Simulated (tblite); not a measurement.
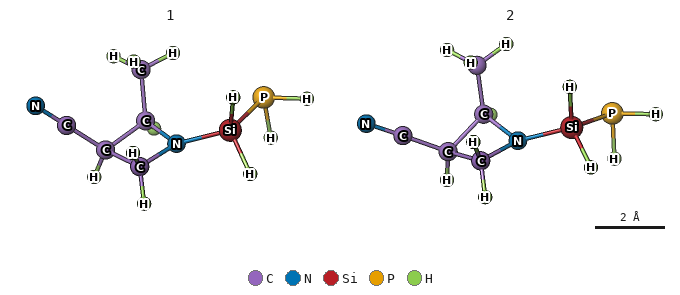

Two geometries of C5H11N2PSi, drawn at one scale. One is the start of a relaxation, the other its converged end. The picture is a ball-and-stick view, seen at a tilt.

The calculation used GFN2-xTB geometry optimisation, gas phase in tblite. 

Q: Which one is relaxed?

A: Structure 1 is the relaxed one. Over 111 geometry steps the energy falls by 7.99 kcal/mol. An N atom moves most after the best rigid fit: 0.68 Å. By element the largest moves are N 0.68 Å, H 0.62 Å, P 0.56 Å, C 0.40 Å, Si 0.18 Å. Some distances before and after: P–Si 2.203 → 2.240 Å, H–P 1.415 → 1.380 Å, C–N 1.491 → 1.459 Å, C–N 1.479 → 1.449 Å. Bond angles that change, for instance: N–Si–H 108.7° → 116.2°, P–Si–H 109.7° → 115.7°, P–Si–H 111.1° → 106.9°.

Timing: the GFN2-xTB geometry optimisation behind this (20 atoms in its input) took 1.8 s of wall time on one thread of Arm Neoverse N1, with a peak memory of 0.18 GiB. The host was shared with other jobs, which can slow a run.
